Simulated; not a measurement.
**Run report: MgH3ClO, geometry relaxation**

System: MgH3ClO.
Method: RKS PBE0-D4/def2-SVP.

The input holds or restrains some coordinates. Figures and captions count atoms from 1; the log counts them from 0 in places.

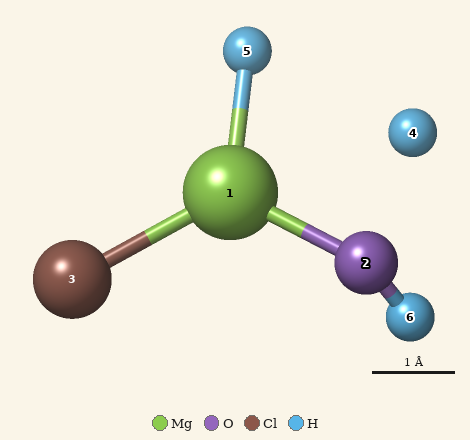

Figure 1. The starting structure (ball-and-stick view, seen at a tilt; atoms are numbered from 1 in the order of the input). Sticks mark near contacts. Bond lengths as drawn: Cl–Mg 2.22 Å, H–Mg 1.87 Å, H–O 0.97 Å and Mg–O 1.96 Å.

## Input
```yaml
crystal:
  periodic: [false, false, false]
  atoms:
    - { symbol: Mg, position_ang: [-0.241486, 0.323413, -0.634908] }
    - { symbol: O, position_ang: [-0.445207, -0.541941, 1.106978] }
    - { symbol: Cl, position_ang: [-1.606326, -0.140663, -2.326879] }
    - { symbol: H, position_ang: [1.312413, 0.295993, 1.192061] }
    - { symbol: H, position_ang: [1.207736, 1.498466, -0.742235] }
    - { symbol: H, position_ang: [-0.227133, -1.435368, 1.404984] }
basis:
  gaussian: { orbitals: def2-SVP }
hamiltonian:
  xc: pbe0
  dispersion: d4
output:
  forces: true
relax:
  f_tol: 0.02
  max_steps: 50
  escape_saddle: false
  constraints: [{ distance: [1, 3] }, { distance: [3, 4] }]
scf:
  lower_state_search: "off"
```

Machine: 1 thread of Intel Xeon (Granite Rapids), 96 GiB of memory available, shared host.

Launch command:
```bash
dft run input.yaml --threads 1 --pin off --max-ram 2560MiB --backend cpu --events-out ev --progress --plain --runs-dir out
```

## The program's output
```
The last accepted step is kept in [file] (removed where the run ends without a failure and the disk answers)
Engine: dft, x86_64-unknown-linux-gnu
Functional definition: PBE0
  parameter a = 0.25
  parameter kappa = 0.804
  parameter beta = 0.06672455060314922
  exchange = (1 - a)*pbe_x(kappa = kappa, mu = beta*pi^2/3) + a*exact_x
  correlation = pbe_c(beta = beta)
these checks for a lower state are left out or cut short: stability, starts, cluster_reference, orbital_swaps, neighbouring_geometries, increment
619 factors; integrals over basis functions are off by at most 4.9e-4 eV
mean field evaluation 1: about -20037.9885 eV, gradient 5.3e1 eV
mean field evaluation 2: about -19995.5302 eV, gradient 1.3e2 eV
mean field evaluation 4: about -20043.7610 eV, gradient 1.2e1 eV
mean field evaluation 8: about -20044.5280 eV, gradient 6.5e-1 eV
mean field evaluation 16: about -20044.5855 eV, gradient 4.7e-5 eV
mean field -20044.58547366 eV, -736.6249294489 hartree, gradient 5.2e-6 eV, S^2 0.000000; 0 other end points of the search recorded, 0 dependent functions left out
the calculation of the forces begins
reference -20044.58550976 eV, -736.6249307756 hartree; 20, 20 occupied and 45, 45 virtual orbitals, 619 factors
relax step   1: F+E_penalty+E_count = -20044.65919618 eV  Δ(F+E_penalty+E_count) = +0.000e0 eV  max|allowed force component| = 2.029e-1 eV/Å  Δτ_max = 0.0000 Å  (17 SCF iters, accepted)
  distance O 1 - H 3 held at 1.949000 Å   reaction = +2.6476e0 eV/Å
  distance H 3 - H 4 held at 2.280000 Å   reaction = +1.2079e0 eV/Å
these checks for a lower state are left out or cut short: stability, starts, cluster_reference, orbital_swaps, neighbouring_geometries, increment
619 factors; integrals over basis functions are off by at most 4.9e-4 eV
mean field -20044.57885861 eV, -736.6246863505 hartree, gradient 7.7e-6 eV, S^2 0.000000; 0 other end points of the search recorded, 0 dependent functions left out
[... from here on the field's lines of each further geometry are left out, up to the last ...]
relax step   2: F+E_penalty+E_count = -20044.65257478 eV  Δ(F+E_penalty+E_count) = +6.621e-3 eV  max|allowed force component| = 6.062e-1 eV/Å  Δτ_max = 0.1207 Å  (22 SCF iters, rejected (line search))
relax step   3: F+E_penalty+E_count = -20044.66964068 eV  Δ(F+E_penalty+E_count) = -1.044e-2 eV  max|allowed force component| = 2.524e-1 eV/Å  Δτ_max = 0.0588 Å  (23 SCF iters, accepted)
relax step   4: F+E_penalty+E_count = -20044.67174073 eV  Δ(F+E_penalty+E_count) = -2.100e-3 eV  max|allowed force component| = 2.126e-1 eV/Å  Δτ_max = 0.0469 Å  (24 SCF iters, accepted)
relax step   5: F+E_penalty+E_count = -20044.67181199 eV  Δ(F+E_penalty+E_count) = -7.125e-5 eV  max|allowed force component| = 1.287e-1 eV/Å  Δτ_max = 0.0277 Å  (24 SCF iters, accepted)
relax step   6: F+E_penalty+E_count = -20044.67638987 eV  Δ(F+E_penalty+E_count) = -4.578e-3 eV  max|allowed force component| = 2.457e-2 eV/Å  Δτ_max = 0.0322 Å  (24 SCF iters, accepted)
relax step   7: F+E_penalty+E_count = -20044.67675639 eV  Δ(F+E_penalty+E_count) = -3.665e-4 eV  max|allowed force component| = 2.005e-2 eV/Å  Δτ_max = 0.0176 Å  (24 SCF iters, accepted)
relax step   8: F+E_penalty+E_count = -20044.67706461 eV  Δ(F+E_penalty+E_count) = -3.082e-4 eV  max|allowed force component| = 2.554e-2 eV/Å  Δτ_max = 0.0210 Å  (24 SCF iters, accepted)
relax step   9: F+E_penalty+E_count = -20044.67733966 eV  Δ(F+E_penalty+E_count) = -2.751e-4 eV  max|allowed force component| = 3.581e-2 eV/Å  Δτ_max = 0.0332 Å  (23 SCF iters, accepted)
relax step  10: F+E_penalty+E_count = -20044.67737977 eV  Δ(F+E_penalty+E_count) = -4.011e-5 eV  max|allowed force component| = 6.793e-2 eV/Å  Δτ_max = 0.0217 Å  (23 SCF iters, accepted)
relax step  11: F+E_penalty+E_count = -20044.67750115 eV  Δ(F+E_penalty+E_count) = -1.214e-4 eV  max|allowed force component| = 5.030e-2 eV/Å  Δτ_max = 0.0066 Å  (16 SCF iters, accepted)
the calculation of the forces begins
reference -20044.60409041 eV, -736.6256136020 hartree; 20, 20 occupied and 45, 45 virtual orbitals, 619 factors
relax step  12: F+E_penalty+E_count = -20044.67753770 eV  Δ(F+E_penalty+E_count) = -3.655e-5 eV  max|allowed force component| = 4.033e-2 eV/Å  Δτ_max = 0.0022 Å  (15 SCF iters, accepted)
  distance O 1 - H 3 held at 1.949000 Å   reaction = +2.3261e0 eV/Å
  distance H 3 - H 4 held at 2.280000 Å   reaction = +1.3149e0 eV/Å
these checks for a lower state are left out or cut short: stability, starts, cluster_reference, orbital_swaps, neighbouring_geometries, increment
619 factors; integrals over basis functions are off by at most 4.9e-4 eV
mean field -20044.60410291 eV, -736.6256140612 hartree, gradient 1.5e-6 eV, S^2 0.000000; 0 other end points of the search recorded, 0 dependent functions left out
the calculation of the forces begins
reference -20044.60413888 eV, -736.6256153832 hartree; 20, 20 occupied and 45, 45 virtual orbitals, 619 factors
relax step  13: F+E_penalty+E_count = -20044.67758933 eV  Δ(F+E_penalty+E_count) = -5.163e-5 eV  max|allowed force component| = 1.071e-2 eV/Å  Δτ_max = 0.0066 Å  (16 SCF iters, accepted)
  distance O 1 - H 3 held at 1.949000 Å   reaction = +2.3332e0 eV/Å
  distance H 3 - H 4 held at 2.280000 Å   reaction = +1.3146e0 eV/Å
```

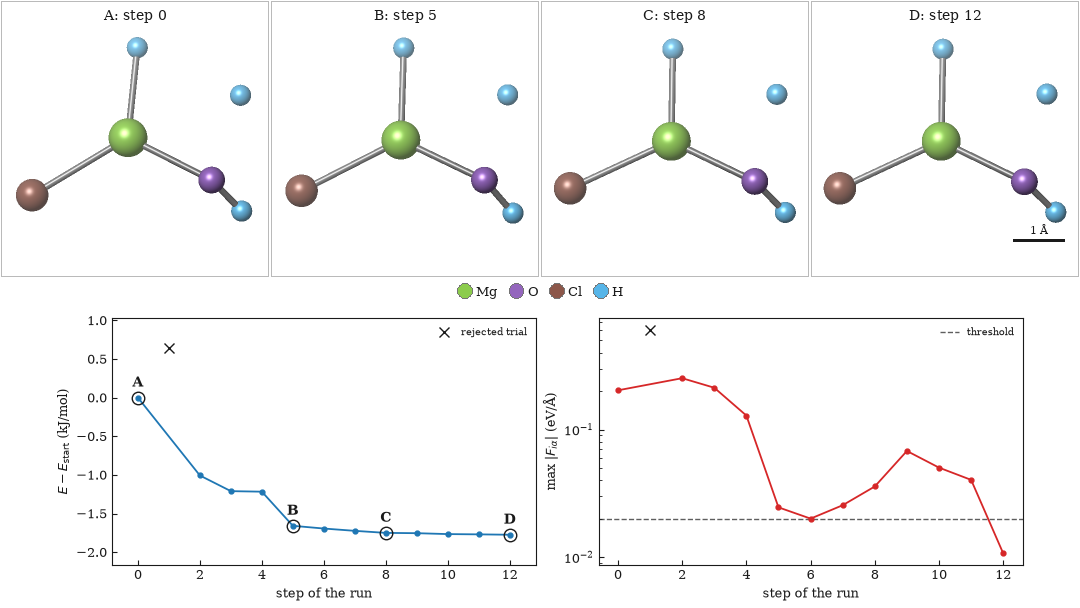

Figure 2. Frames of the restrained relaxation (ball-and-stick view, seen at a tilt) above the curves, on which the letters mark them (the first geometry is step 0 here and step 1 in the log).

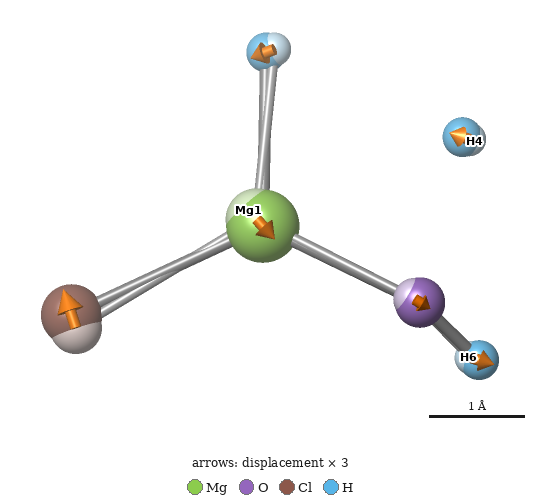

Figure 3. Start (faint) and end (solid) with the displacements as orange arrows, magnified 3 times (ball-and-stick view, seen at a tilt). The two geometries are laid on each other by the best rigid fit. The atom that moves furthest after the best rigid fit is Cl3 (0.14 Å). By element the largest moves are Cl 0.14 Å, Mg 0.10 Å, H 0.10 Å, O 0.07 Å. Distances before and after: Mg1–H5 1.869 → 1.910 Å, Mg1–O2 1.956 → 1.926 Å. Among the angles that change: Cl3–Mg1–H5 124.3° → 113.7°, O2–Mg1–Cl3 121.4° → 128.3°, O2–Mg1–H5 114.2° → 118.0°. After 12 geometry steps the energy has fallen by 1.77 kJ/mol. Largest force component: 0.2 eV/Å at the start, 0.011 eV/Å at the end. The line search rejected the trial step at point 1 (counted from 0) and went back. (Atoms are counted from 1 in the order of the input.)

```
Total energy: -20044.67762530 eV, -736.6283159592 hartree
Atom 0 at    -0.262175     0.252726    -0.573704 Å, force    -0.006069    -0.004184     0.002744 eV/Å
Atom 1 at    -0.434576    -0.589250     1.149905 Å, force     2.049387     1.114308    -0.004724 eV/Å
Atom 2 at    -1.536621    -0.021730    -2.374257 Å, force     0.001228     0.000228     0.001183 eV/Å
Atom 3 at     1.273373     0.349634     1.147116 Å, force    -2.099062    -0.473393    -1.138872 eV/Å
Atom 4 at     1.179840     1.478037    -0.831863 Å, force     0.057799    -0.647670     1.141396 eV/Å
Atom 5 at    -0.219842    -1.469517     1.482805 Å, force    -0.003282     0.010711    -0.001726 eV/Å
Dipole moment:     0.605185    -0.231436     0.856364 e Å
Checks for a lower state left out: stability, starts, cluster_reference, orbital_swaps, neighbouring_geometries, increment
```

## Trajectory as extended XYZ (Å, eV, eV/Å), 13 frames, from step=1 to step=13
```
6
Properties=species:S:1:pos:R:3:forces:R:3 step=1 energy=-20044.65920
Mg   -0.2415    0.3234   -0.6349   -0.0412  -0.1389   0.2029
O    -0.4452   -0.5419    1.1070    2.4545   1.1089   0.0935
Cl   -1.6063   -0.1407   -2.3269    0.0234   0.0331  -0.0311
H     1.3124    0.2960    1.1921   -2.4277  -0.4203  -1.1858
H     1.2077    1.4985   -0.7422    0.0970  -0.5821   0.9618
H    -0.2271   -1.4354    1.4050   -0.1060  -0.0007  -0.0413
6
Properties=species:S:1:pos:R:3:forces:R:3 step=2 energy=-20044.65258 accepted=F
Mg   -0.2157    0.3106   -0.5879   -0.1234  -0.1592   0.1609
O    -0.4099   -0.5622    1.1458    2.0220   0.7466  -0.0701
Cl   -1.5689   -0.1293   -2.2965    0.0243   0.0257  -0.0302
H     1.3105    0.3537    1.1477   -2.1213  -0.5832  -1.0359
H     1.2092    1.5319   -0.8017    0.0608  -0.6362   1.0919
H    -0.3251   -1.5048    1.3926    0.1377   0.6062  -0.1166
6
Properties=species:S:1:pos:R:3:forces:R:3 step=3 energy=-20044.66964
Mg   -0.2360    0.3107   -0.6038   -0.0625  -0.1028   0.1241
O    -0.4277   -0.5481    1.1324    2.2480   0.9235   0.0237
Cl   -1.5791   -0.1301   -2.3206    0.0260   0.0262  -0.0179
H     1.3177    0.3186    1.1629   -2.2866  -0.4717  -1.1013
H     1.2008    1.5171   -0.7733    0.0794  -0.6275   1.0341
H    -0.2758   -1.4683    1.4025   -0.0043   0.2524  -0.0627
6
Properties=species:S:1:pos:R:3:forces:R:3 step=4 energy=-20044.67174
Mg   -0.2610    0.2925   -0.5686    0.0320   0.0961  -0.1679
O    -0.4263   -0.5417    1.1400    2.1289   0.8719   0.2132
Cl   -1.5426   -0.1131   -2.3348   -0.0175   0.0109  -0.0493
H     1.3296    0.3040    1.1405   -2.2377  -0.3523  -1.0986
H     1.1756    1.5162   -0.7844    0.0975  -0.6617   1.0695
H    -0.2753   -1.4579    1.4071   -0.0033   0.0352   0.0330
6
Properties=species:S:1:pos:R:3:forces:R:3 step=5 energy=-20044.67181
Mg   -0.2841    0.2824   -0.5636    0.1287   0.1070  -0.0824
O    -0.4260   -0.5486    1.1599    2.0648   1.0664  -0.0251
Cl   -1.5342   -0.1065   -2.3604    0.0107   0.0208   0.0084
H     1.3320    0.2917    1.1165   -2.2054  -0.2888  -1.0606
H     1.1868    1.5407   -0.7854   -0.0260  -0.7992   1.0977
H    -0.2744   -1.4598    1.4330    0.0273  -0.1061   0.0620
6
Properties=species:S:1:pos:R:3:forces:R:3 step=6 energy=-20044.67639
Mg   -0.2645    0.2829   -0.5704   -0.0043  -0.0038   0.0016
O    -0.4308   -0.5533    1.1608    2.1325   1.0124  -0.0496
Cl   -1.5307   -0.0859   -2.3600    0.0033   0.0084  -0.0011
H     1.3210    0.3002    1.1248   -2.2231  -0.3490  -1.0462
H     1.1668    1.5180   -0.7966    0.0904  -0.6855   1.0818
H    -0.2619   -1.4620    1.4416    0.0012   0.0174   0.0136
6
Properties=species:S:1:pos:R:3:forces:R:3 step=7 energy=-20044.67676
Mg   -0.2663    0.2749   -0.5677   -0.0076  -0.0011   0.0053
O    -0.4331   -0.5582    1.1652    2.1188   1.0244  -0.0732
Cl   -1.5247   -0.0711   -2.3675    0.0024   0.0043   0.0037
H     1.3149    0.3028    1.1213   -2.2016  -0.3467  -1.0432
H     1.1630    1.5140   -0.8044    0.0913  -0.6888   1.0933
H    -0.2538   -1.4625    1.4531   -0.0032   0.0079   0.0141
6
Properties=species:S:1:pos:R:3:forces:R:3 step=8 energy=-20044.67706
Mg   -0.2669    0.2643   -0.5669   -0.0072   0.0045   0.0079
O    -0.4351   -0.5671    1.1661    2.0956   1.0434  -0.0747
Cl   -1.5232   -0.0511   -2.3737    0.0009   0.0000   0.0054
H     1.3025    0.3148    1.1251   -2.1666  -0.3716  -1.0625
H     1.1641    1.5035   -0.8155    0.0839  -0.6833   1.1118
H    -0.2413   -1.4646    1.4649   -0.0067   0.0071   0.0121
6
Properties=species:S:1:pos:R:3:forces:R:3 step=9 energy=-20044.67734
Mg   -0.2659    0.2541   -0.5672   -0.0077   0.0054   0.0005
O    -0.4362   -0.5804    1.1623    2.0608   1.0578  -0.0437
Cl   -1.5272   -0.0279   -2.3763    0.0019  -0.0019   0.0080
H     1.2824    0.3384    1.1369   -2.1120  -0.4331  -1.1036
H     1.1724    1.4855   -0.8305    0.0661  -0.6636   1.1382
H    -0.2255   -1.4698    1.4748   -0.0091   0.0353   0.0005
6
Properties=species:S:1:pos:R:3:forces:R:3 step=10 energy=-20044.67738
Mg   -0.2658    0.2496   -0.5712   -0.0006   0.0093  -0.0092
O    -0.4394   -0.5885    1.1545    2.0716   1.0525   0.0130
Cl   -1.5347   -0.0160   -2.3777    0.0037  -0.0009   0.0087
H     1.2684    0.3506    1.1481   -2.0937  -0.4658  -1.1429
H     1.1810    1.4726   -0.8349    0.0503  -0.6499   1.1464
H    -0.2096   -1.4684    1.4813   -0.0313   0.0548  -0.0159
6
Properties=species:S:1:pos:R:3:forces:R:3 step=11 energy=-20044.67750
Mg   -0.2625    0.2506   -0.5722   -0.0053   0.0036  -0.0036
O    -0.4367   -0.5897    1.1526    2.0523   1.0778   0.0049
Cl   -1.5376   -0.0183   -2.3737    0.0042   0.0000   0.0054
H     1.2678    0.3555    1.1498   -2.0843  -0.4846  -1.1443
H     1.1839    1.4733   -0.8355    0.0469  -0.6470   1.1487
H    -0.2149   -1.4716    1.4790   -0.0139   0.0503  -0.0111
6
Properties=species:S:1:pos:R:3:forces:R:3 step=12 energy=-20044.67754
Mg   -0.2620    0.2514   -0.5727   -0.0097  -0.0020  -0.0028
O    -0.4360   -0.5899    1.1514    2.0520   1.0876   0.0059
Cl   -1.5370   -0.0185   -2.3739    0.0028  -0.0001   0.0037
H     1.2691    0.3541    1.1494   -2.0887  -0.4835  -1.1433
H     1.1819    1.4737   -0.8349    0.0550  -0.6423   1.1460
H    -0.2160   -1.4709    1.4807   -0.0114   0.0403  -0.0096
6
Properties=species:S:1:pos:R:3:forces:R:3 step=13 energy=-20044.67759
Mg   -0.2622    0.2527   -0.5737   -0.0061  -0.0042   0.0027
O    -0.4346   -0.5893    1.1499    2.0494   1.1143  -0.0047
Cl   -1.5366   -0.0217   -2.3743    0.0012   0.0002   0.0012
H     1.2734    0.3496    1.1471   -2.0991  -0.4734  -1.1389
H     1.1798    1.4780   -0.8319    0.0578  -0.6477   1.1414
H    -0.2198   -1.4695    1.4828   -0.0033   0.0107  -0.0017
```

## Summary

- outcome: converged under the restraints of the input
- total energy: −20044.6776 eV
- mean-field energy: −20044.6041 eV
- largest force (length of the vector) at the end, held atoms and coordinates included: 2.435 eV/Å
- wall time: 19 s
- peak memory: 0.14 GiB
